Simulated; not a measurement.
# Calculations on SiNH2F

**1. Relaxation**

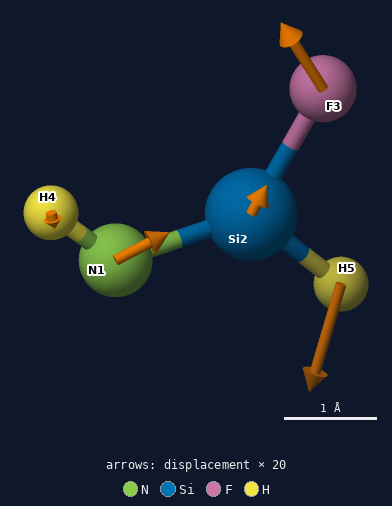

This is a relaxation of SiNH$_{2}$F. The starting structure is drawn; orange arrows show the displacements, 20 times their true length. The two geometries are superimposed by the best rigid fit.

A ball-and-stick model, seen at a tilt.

The run was meant to prepare an end point of a later path (torsion) calculation, from a guessed geometry; whether the relaxed structure still is that end point isn't judged here.

Method: RKS B3LYP-D4/def2-SVP. (no spin polarisation; force threshold 0.015 eV/Å; at most 40 steps)

**What happened in the run?**

After 5 geometry steps the energy has fallen by 0.043 eV. Largest force component: 1.1 eV/Å at the start, 0.0018 eV/Å at the end. The largest move after the best rigid fit is that of H5, 0.065 Å. Largest moves by element: H 0.065 Å, F 0.050 Å, N 0.034 Å, Si 0.019 Å. Among the contacts that change: Si2–H5 1.433 → 1.468 Å, N1–Si2 1.602 → 1.582 Å, N1–H4 1.009 → 1.016 Å, Si2–F3 1.614 → 1.621 Å. Bond angles that change, for instance: F3–Si2–H5 102.4° → 106.9°, N1–Si2–H5 124.8° → 121.6°. The run took about 9 core-seconds on a shared host.

**2. Relaxation**

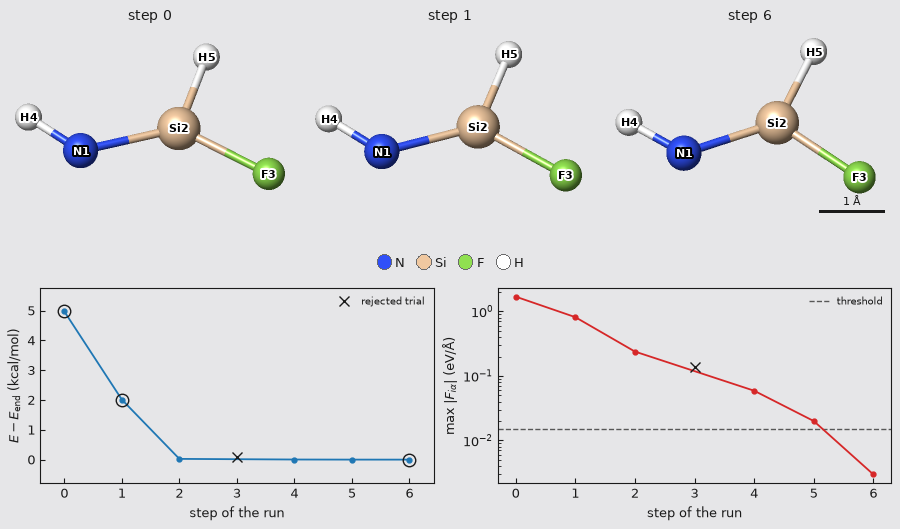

Frames of a relaxation of SiNH₂F, marked on the history of the run. Style: ball-and-stick. Shown at a tilt.

The run was meant to prepare an end point of a later path (torsion) calculation, from a guessed geometry; whether the relaxed structure still is that end point isn't judged here.

Computed with RKS B3LYP-D4/def2-SVP.

Input
```yaml
crystal:
  periodic: [false, false, false]
  atoms:
    - { symbol: "N", position_ang: [-0.65213, -1.04178, 0.13387] }
    - { symbol: Si, position_ang: [0.34316, 0.2128, 0.0785] }
    - { symbol: F, position_ang: [1.81029, 0.47721, 0.69762] }
    - { symbol: H, position_ang: [-1.5626, -1.09888, -0.29657] }
    - { symbol: H, position_ang: [0.06959, 1.44464, -0.60016] }
basis:
  gaussian: { orbitals: def2-SVP }
hamiltonian:
  xc: b3lyp
  dispersion: d4
relax:
  f_tol: 0.015
  max_steps: 40
output:
  orbitals: {}
```

Command:
```bash
dft run input.yaml --threads 1 --pin off --max-ram 2048MiB --backend cpu --events-out ev --progress --plain --runs-dir out
```

Q: What happens along the run?

A: The energy falls by 4.97 kcal/mol in 5 accepted moves (6 points after the start). The largest force component goes from 1.7 to 0.003 eV/Å. The line search rejected the trial step at point 3 of the run, counted from 0. The atom that moves furthest after the best rigid fit is F3 (0.16 Å). By element the largest moves are F 0.16 Å, H 0.16 Å, Si 0.11 Å, N 0.07 Å. Near-neighbour distances that change, for instance: Si2–H5 1.433 → 1.480 Å, N1–Si2 1.602 → 1.586 Å, N1–H4 1.009 → 1.017 Å. Among the angles between lasting bonds that change: N1–Si2–F3 132.8° → 119.1°, N1–Si2–H5 124.8° → 136.0°, F3–Si2–H5 102.4° → 104.9°. The run took roughly 11 core-seconds on a shared host. From step 0 to 1: H5 moves most (0.06 Å), energy −2.96 kcal/mol. From step 1 to 6: F3 moves most (0.11 Å), energy −2.01 kcal/mol.

**3. Path**

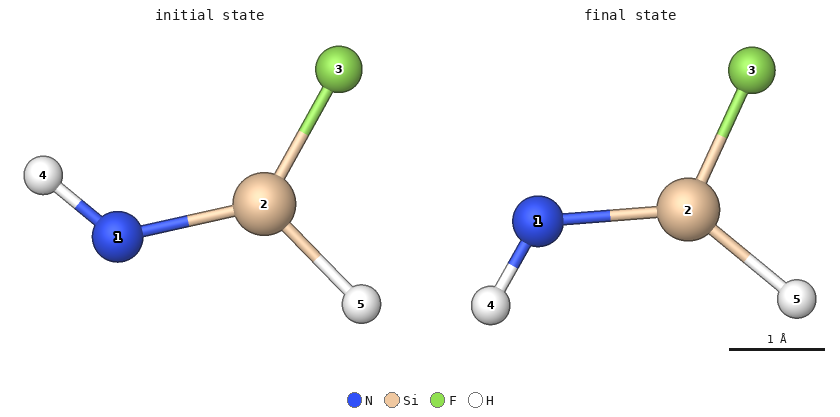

The two relaxed end points of a path for SiNH2F. The picture is a ball-and-stick view, seen face on.

Computed with an electronic-structure code, RKS B3LYP-D4/def2-SVP.

Set-up: 7 movable images; climbing image; force threshold 0.05 eV/Å; iteration limit 60.

Start:
```xyz
5

N    -0.6352   -1.0131    0.1297
Si    0.3421    0.2293    0.0698
F     0.1974    1.6780   -0.6422
H    -1.5557   -1.1038   -0.2907
H     1.6513    0.2096    0.7334
```

End:
```xyz
5

N    -1.0279   -0.5875   -0.2549
Si    0.2743    0.2757    0.0156
F     0.3679    1.7641   -0.5950
H    -1.1647   -1.5325    0.0943
H     1.5504    0.0801    0.7400
```

What barrier does the band find between them, and by what path?

Answer. The energy climbs by 0.187 eV to image 5 and then falls by 0.065 eV, so the end point sits at +0.122 eV. The motion is an in-plane inversion: the angle Si2–N1–H4 opens from 128° to 178° on the way and closes on the other side (124° at the end). No bond forms or breaks between the ends. Among the angles between lasting bonds that change up to the highest image: Si2–N1–H4 127.9° → 163.6°, N1–Si2–H5 121.6° → 132.6°. The band converged in 13 iterations. The largest component of the band force went from 10 to 0.048 eV/Å. The climbing image converged on the top of the path. Its vibrational analysis gives one imaginary mode (387i cm⁻¹), as a transition state must have.

Energies of the converged images:

```tsv
image	path (Å)	E (eV)
0	0.00	0.000
1	0.15	0.016
2	0.29	0.062
3	0.44	0.124
4	0.58	0.174
5	0.73	0.187
6	0.88	0.165
7	1.02	0.135
8	1.17	0.122
```

The geometry at the top of the path:

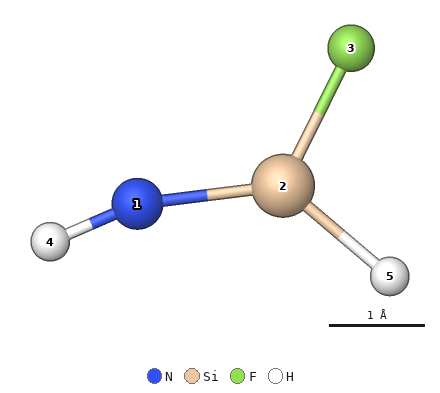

The run took roughly 110 core-seconds on a shared host.
